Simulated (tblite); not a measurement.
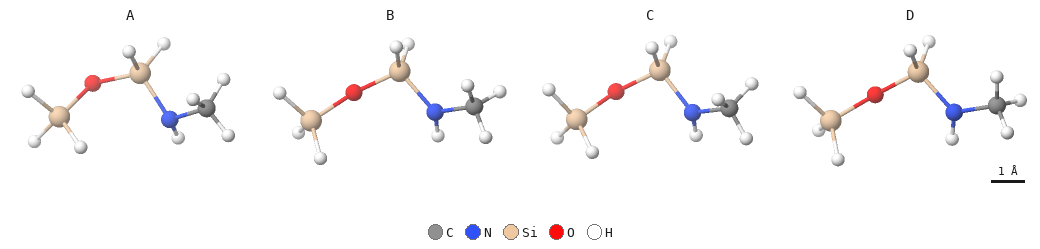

4 geometries from one relaxation of CH9NOSi2, in shuffled order. The picture is a ball-and-stick view, seen at a tilt.

Theory: tblite, GFN2-xTB geometry optimisation, gas phase. 

Put them in the order of the run, from the start to the converged end.

A, C, B, D. They are steps 0, 19, 52, 83, at +69.8 kJ/mol, +10.4 kJ/mol, +2.88 kJ/mol relative to the last. An H atom moves most after the best rigid fit: 1.13 Å. By element the largest moves are H 1.13 Å, O 0.67 Å, C 0.35 Å, N 0.35 Å, Si 0.34 Å. Some distances before and after: O–Si 1.713 → 1.614 Å, N–Si 1.758 → 1.714 Å, C–H 1.128 → 1.087 Å, H–N 1.034 → 1.009 Å. Bond angles that change, for instance: Si–O–Si 113.4° → 154.9°, C–N–Si 110.1° → 123.7°, N–Si–O 114.1° → 106.2°. Groups turn about C–N by about 30°, O–Si by about 25°, O–Si by about 25°. After 83 geometry steps the energy has fallen by 69.8 kJ/mol.

The GFN2-xTB geometry optimisation behind this (14 atoms in its input) needed 0.49 s on one thread of Arm Neoverse V1, with a peak memory of 0.18 GiB. The host was shared with other jobs, which can slow a run.
